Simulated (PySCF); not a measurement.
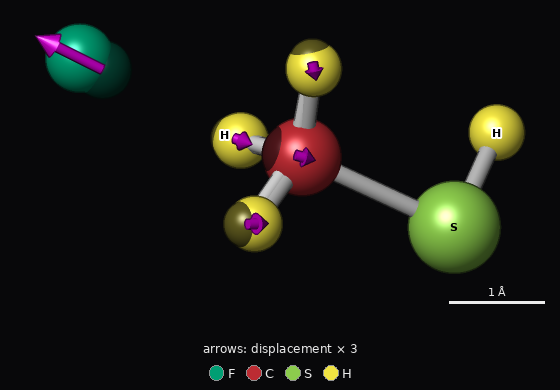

This is a relaxation of CH₄FS (charge −1) (started from a transition state, displaced along its imaginary mode). The starting structure is drawn faded, the final one solid; purple arrows show the displacements, 3 times their true length. The two geometries are superimposed by the best rigid fit.

A ball-and-stick model, seen at a tilt.

Method: RKS PBE0-D4/def2-TZVPD, density fitting in PySCF 2.14.0. 

### Atoms of which element are displaced furthest, and by how much?

Fluorine: up to 0.27 Å, against 0.09 Å for hydrogen.

### Describe the change and its energy.

The F atom moves most after the best rigid fit: 0.27 Å. By element the largest moves are F 0.27 Å, H 0.09 Å, C 0.08 Å, S 0.03 Å. Some distances before and after: C–S 1.886 → 1.829 Å, C–H 1.129 → 1.085 Å, H–S 1.353 → 1.343 Å. Among the angles between lasting bonds that change: S–C–H 109.7° → 112.4°, H–C–H 109.9° → 107.6°. The energy falls by 0.209 eV in 6 geometry steps. The run took 35 s on 4 threads of Oxide Virtual Turin-like, on a shared host.

Limits of the set-up: the start holds two separate molecules, 2.2 Å apart at their closest, whose relative position is a soft coordinate.
